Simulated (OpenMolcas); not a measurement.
# MgO (magnesium oxide), step by step

Aim: a single-point energy (UHF/STO-3G), then a single-point energy (CASSCF(4,4)/STO-3G), then a single-point energy (CASPT2(4,4)/STO-3G), then a single-point energy (SC-NEVPT2(4,4)/STO-3G), then the energy (MRCI(4,4)/STO-3G) of MgO (magnesium oxide). 

The calculation is run with OpenMolcas 26.06.

4 further runs of the same task are left out: 2 that didn't finish, 2 set aside as unsound or not needed.

## Step 1: Starting point

MgO has 2 atoms, charge 0, and is taken as a singlet. SMILES: `[O]=[Mg]`. The O1–Mg2 distance was set to 2.463 Å, away from the relaxed value.

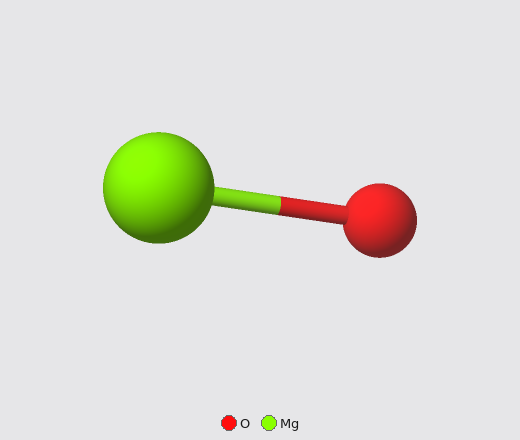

The structure, seen from a chosen angle (oxygen red, magnesium green).

## Step 2: A single-point energy at UHF/STO-3G (run 1)

File step1.input:

```
* MgO Hartree-Fock
&GATEWAY
BasLib = $CurrDir
Coord
2
angstrom
O        0.000000       0.000000      -0.821030
Mg       0.000000       0.000000       1.641970
Basis = STO-3G
Group = NoSym
&SEWARD
&SCF
UHF
Scramble = 0.25
PrOrbitals = 1 1
```

The basis set STO-3G is read from a file made from the Basis Set Exchange's data (not shown).

Launch:

```
$ export MOLCAS_MEM=1860
$ pymolcas step1.input > step1.log
```

Standard output:

```text
--- Start Module: gateway ---
[...]
--- Stop Module: gateway /rc=_RC_ALL_IS_WELL_ ---
--- Start Module: seward ---
[...]
      Basis functions           14
--- Stop Module: seward /rc=_RC_ALL_IS_WELL_ ---
--- Start Module: scf ---
[...]
       Convergence after  49 Iterations
[...]
::    Total SCF energy                               -270.7820293157
[...]
      Total spin, S                                     0.6506666261
[...]
      Total electronic charge=   20.000000
      Total            charge=   -0.000000
[...]
      Dipole Moment (debye):
      Origin of the operator (angstrom)=    0.0000    0.0000    0.6566
                   X=  9.0046E-08               Y= -7.5067E-07               Z=  2.3151E+00           Total=  2.3151E+00
      Quadrupole Moment (debye*angstrom):
[...]
--- Stop Module: scf /rc=_RC_ALL_IS_WELL_ ---
[...]
```

It took 2.4 s on 1 thread of Arm Neoverse V1, shared host; peak memory 0.37 GiB.

## Step 3: The energy at CASSCF(4,4)/STO-3G (run 2)

File step2.input:

```
&GATEWAY
BasLib = $CurrDir
Coord
2
angstrom
O        0.000000       0.000000      -0.821030
Mg       0.000000       0.000000       1.641970
Basis = STO-3G
Group = NoSym
&SEWARD
&RASSCF
FileOrb = $CurrDir/step1.UnaOrb
Spin = 1
Nactel = 4 0 0
Inactive = 8
Ras2 = 4
OrbListing = Nothing
OrbAppear = Compact
```

The basis set STO-3G is read from a file made from the Basis Set Exchange's data (not shown).

Launch:

```
$ export MOLCAS_MEM=1860
$ pymolcas step2.input > step2.log
```

Standard output:

```text
--- Start Module: gateway ---
[...]
--- Stop Module: gateway /rc=_RC_ALL_IS_WELL_ ---
--- Start Module: seward ---
[...]
      Basis functions           14
--- Stop Module: seward /rc=_RC_ALL_IS_WELL_ ---
--- Start Module: rasscf ---
[...]
      Number of active orbitals                  4
[...]
      Spin quantum number                      0.0
[...]
      Active orbitals                            4
[...]
      Number of CSFs                            20
[...]
      Number of root(s) required                 1
[...]
      Convergence after  7 iterations
[...]
      printout of CI-coefficients larger than  0.05 for root  1
      energy=    -270.776380
      conf/sym  1111     Coeff  Weight
             2  2ud0  -0.97468 0.95001
            10  udud   0.12535 0.01571
            15  uudd  -0.07404 0.00548
            18  0u2d   0.10976 0.01205
            19  0ud2   0.11988 0.01437
      Natural orbitals and occupation numbers for root  1
      sym 1:   1.923872   1.000000   1.010642   0.065486
      ************************************************************************************************************************
      *                                                    Final results                                                     *
[...]
::    RASSCF root number  1 Total energy:   -270.77638040
[...]
      Total electronic charge=   20.000000
      Total            charge=   -0.000000
[...]
      Dipole Moment (debye):
      Origin of the operator (angstrom)=    0.0000    0.0000    0.6566
                   X=  4.5075E-05               Y=  3.9962E-05               Z=  3.9728E+00           Total=  3.9728E+00
      Quadrupole Moment (debye*angstrom):
[...]
--- Stop Module: rasscf /rc=_RC_ALL_IS_WELL_ ---
[...]
```

It took 1.6 s on 1 thread of Arm Neoverse V1, shared host; peak memory 0.37 GiB.

## Step 4: The energy at CASPT2(4,4)/STO-3G (run 3)

File step3.input:

```
* MgO CASPT2
&GATEWAY
BasLib
$CurrDir
Coord
2
angstrom
O        0.000000       0.000000      -0.821030
Mg       0.000000       0.000000       1.641970
Basis
STO-3G
Group
NoSym
&SEWARD
&RASSCF
FileOrb
$CurrDir/step2.RasOrb
Spin
1
Nactel
4 0 0
Inactive
8
Ras2
4
OrbListing
Nothing
OrbAppear
Compact
&CASPT2
Imaginary
0.1
Frozen
2
```

The basis set STO-3G is read from a file made from the Basis Set Exchange's data (not shown).

Launch:

```
$ export MOLCAS_MEM=1860
$ pymolcas step3.input > step3.log
```

Standard output:

```text
--- Start Module: gateway ---
[...]
--- Stop Module: gateway /rc=_RC_ALL_IS_WELL_ ---
[...]
      Basis functions           14
[...]
--- Start Module: rasscf ---
[...]
      Number of active orbitals                  4
[...]
      Spin quantum number                      0.0
[...]
      Active orbitals                            4
[...]
      Number of CSFs                            20
[...]
      Number of root(s) required                 1
[...]
      Convergence after  4 iterations
[...]
      printout of CI-coefficients larger than  0.05 for root  1
      energy=    -270.776380
      conf/sym  1111     Coeff  Weight
             2  2ud0  -0.97468 0.95001
            10  udud   0.12534 0.01571
            15  uudd  -0.07404 0.00548
            18  0u2d   0.10976 0.01205
            19  0ud2   0.11988 0.01437
      Natural orbitals and occupation numbers for root  1
      sym 1:   1.923873   1.000000   1.010642   0.065486
      ************************************************************************************************************************
      *                                                    Final results                                                     *
[...]
::    RASSCF root number  1 Total energy:   -270.77638040
[...]
      Total electronic charge=   20.000000
      Total            charge=   -0.000000
[...]
      Dipole Moment (debye):
      Origin of the operator (angstrom)=    0.0000    0.0000    0.6566
                   X=  2.3676E-05               Y=  2.0532E-05               Z=  3.9728E+00           Total=  3.9728E+00
      Quadrupole Moment (debye*angstrom):
[...]
--- Stop Module: rasscf /rc=_RC_ALL_IS_WELL_ ---
--- Start Module: caspt2 ---
[...]
 ###    WARNING: User changed nr of frozen orbitals.                         ###
 ###############################################################################
[...]
      E2 (Variational):          -0.0231624894
      Total energy:            -270.7995428910
[...]
      Reference weight:           0.99178
[...]
::    CASPT2 Root  1     Total energy:   -270.79954289
[...]
--- Stop Module: caspt2 /rc=_RC_ALL_IS_WELL_ ---
[...]
```

Run time: 1.6 s. Hardware: 1 thread of Arm Neoverse V1, shared host; peak memory 0.37 GiB.

## Step 5: The energy at SC-NEVPT2(4,4)/STO-3G (run 4)

File step4.input:

```
&gateway
 baslib
 $CurrDir
 coord
 2
 angstrom
 O        0.000000       0.000000      -0.821030
 Mg       0.000000       0.000000       1.641970
 basis
 STO-3G
 group
 NoSym

&seward

&rasscf
 fileorb
 $CurrDir/step2.RasOrb
 spin
 1
 nactel
 4 0 0
 inactive
 8
 ras2
 4
 orblisting
 Nothing
 orbappear
 Compact

&caspt2
 sc-nevpt2
 frozen
 2
```

The basis set STO-3G is read from a file made from the Basis Set Exchange's data (not shown).

Launch:

```
$ export MOLCAS_MEM=1860
$ pymolcas step4.input > step4.log
```

Standard output:

```text
--- Start Module: gateway ---
[...]
--- Stop Module: gateway /rc=_RC_ALL_IS_WELL_ ---
[...]
      Basis functions           14
[...]
--- Start Module: rasscf ---
[...]
      Number of active orbitals                  4
[...]
      Spin quantum number                      0.0
[...]
      Active orbitals                            4
[...]
      Number of CSFs                            20
[...]
      Number of root(s) required                 1
[...]
      Convergence after  4 iterations
[...]
      printout of CI-coefficients larger than  0.05 for root  1
      energy=    -270.776380
      conf/sym  1111     Coeff  Weight
             2  2ud0  -0.97468 0.95001
            10  udud   0.12534 0.01571
            15  uudd  -0.07404 0.00548
            18  0u2d   0.10976 0.01205
            19  0ud2   0.11988 0.01437
      Natural orbitals and occupation numbers for root  1
      sym 1:   1.923873   1.000000   1.010642   0.065486
      ************************************************************************************************************************
      *                                                    Final results                                                     *
[...]
::    RASSCF root number  1 Total energy:   -270.77638040
[...]
      Total electronic charge=   20.000000
      Total            charge=   -0.000000
[...]
      Dipole Moment (debye):
      Origin of the operator (angstrom)=    0.0000    0.0000    0.6566
                   X=  2.3676E-05               Y=  2.0532E-05               Z=  3.9728E+00           Total=  3.9728E+00
      Quadrupole Moment (debye*angstrom):
[...]
--- Stop Module: rasscf /rc=_RC_ALL_IS_WELL_ ---
--- Start Module: caspt2 ---
[...]
 ###    WARNING: User changed nr of frozen orbitals.                         ###
 ###############################################################################
[...]
      E2 (Variational):          -0.0219972986
[...]
      E2 (Variational):          -0.0219363851
      Total energy:            -270.7983167867
[...]
      Reference weight:           0.99335
[...]
::    SC-NEVPT2 Root  1     Total energy:   -270.79831679
[...]
--- Stop Module: caspt2 /rc=_RC_ALL_IS_WELL_ ---
[...]
```

Run time: 1.6 s. Hardware: 1 thread of Arm Neoverse V1, shared host; peak memory 0.37 GiB.

## Step 6: A single-point energy at MRCI(4,4)/STO-3G (run 5)

File step5.inp:

```
* MgO MRCI
>>> EXPORT MOLCAS_PRINT=2
&gateway
baslib = $CurrDir
coord
2
angstrom
O        0.000000       0.000000      -0.821030
Mg       0.000000       0.000000       1.641970
basis = STO-3G
group = NoSym
&seward
&rasscf
fileorb = $CurrDir/step2.RasOrb
spin = 1
nactel = 4 0 0
inactive = 8
ras2 = 4
orblisting = Nothing
orbappear = Compact
&motra
lumorb
frozen = 2
&guga
electrons = 16
spin = 1
inactive = 6
active = 4
ciall = 1
&mrci
sdci
```

The basis set STO-3G is read from a file made from the Basis Set Exchange's data (not shown).

Launch:

```
$ export MOLCAS_MEM=1860
$ pymolcas step5.inp > step5.log
```

Standard output:

```text
--- Start Module: gateway ---
[...]
--- Stop Module: gateway /rc=_RC_ALL_IS_WELL_ ---
[...]
      Basis functions           14
[...]
      Number of active orbitals                  4
[...]
      Spin quantum number                      0.0
[...]
      Active orbitals                            4
[...]
      Number of CSFs                            20
[...]
      Number of root(s) required                 1
[...]
      Convergence after  4 iterations
[...]
      printout of CI-coefficients larger than  0.05 for root  1
      energy=    -270.776380
      conf/sym  1111     Coeff  Weight
             2  2ud0  -0.97468 0.95001
            10  udud   0.12534 0.01571
            15  uudd  -0.07404 0.00548
            18  0u2d   0.10976 0.01205
            19  0ud2   0.11988 0.01437
      Natural orbitals and occupation numbers for root  1
      sym 1:   1.923873   1.000000   1.010642   0.065486
      ************************************************************************************************************************
      *                                                    Final results                                                     *
[...]
::    RASSCF root number  1 Total energy:   -270.77638040
[...]
      Dipole Moment (debye):
      Origin of the operator (angstrom)=    0.0000    0.0000    0.6566
                   X=  2.3676E-05               Y=  2.0532E-05               Z=  3.9728E+00           Total=  3.9728E+00
      Quadrupole Moment (debye*angstrom):
[...]
      *** WARNING: Default frozen orbitals is overwritten by user input.
      *** Default values:   3
[...]
--- Start Module: guga ---
[...]
--- Stop Module: guga /rc=_RC_ALL_IS_WELL_ ---
--- Start Module: mrci ---
[...]
       (But an ACPF correction will be computed)
       USE THE DEFAULT ACPF G-VALUE GFAC=  0.12500000000000000
[...]
                      CI ENERGY:  -270.80565328
[...]
                ACPF CORRECTION:    -0.00063730
[...]
      Total electronic charge=   20.000000
      Total            charge=    0.000000
[...]
     ACPF CORRECTION:     -0.00063730
[...]
  CI State   1     Total energy:   -270.80565328     QDav:     -0.00073061     QACPF:     -0.00063730
[...]
--- Stop Module: mrci /rc=_RC_ALL_IS_WELL_ ---
[...]
```

Run time: 2.5 s. Hardware: 1 thread of Arm Neoverse V1, shared host; peak memory 0.37 GiB.

## Step 7: Results

| quantity | value |
| --- | --- |
| run 1, UHF/STO-3G: total energy | -270.78203 Eh |
| run 1, UHF/STO-3G: dipole moment | 2.32 D |
| run 1, UHF/STO-3G: HOMO energy | -1.91 eV |
| run 1, UHF/STO-3G: LUMO energy | 8.49 eV |
| run 1, UHF/STO-3G: HOMO–LUMO gap | 10.40 eV |
| run 1, UHF/STO-3G: ⟨S²⟩ | 1.074 |
| run 2, CASSCF(4,4)/STO-3G: total energy | -270.77638 Eh |
| run 2, CASSCF(4,4)/STO-3G: dipole moment (CASSCF density) | 3.97 D |
| run 3, CASPT2(4,4)/STO-3G: total energy | -270.79954 Eh |
| run 3, CASPT2(4,4)/STO-3G: dipole moment (CASSCF density) | 3.97 D |
| run 4, SC-NEVPT2(4,4)/STO-3G: total energy | -270.79832 Eh |
| run 4, SC-NEVPT2(4,4)/STO-3G: dipole moment (CASSCF density) | 3.97 D |
| run 5, MRCI(4,4)/STO-3G: total energy | -270.80565 Eh |
| run 5, MRCI(4,4)/STO-3G: dipole moment (CASSCF density) | 3.97 D |

What this shows: ⟨S²⟩ (run 1, UHF/STO-3G) is 1.07 where a pure singlet has 0.00: the reference is spin-contaminated.
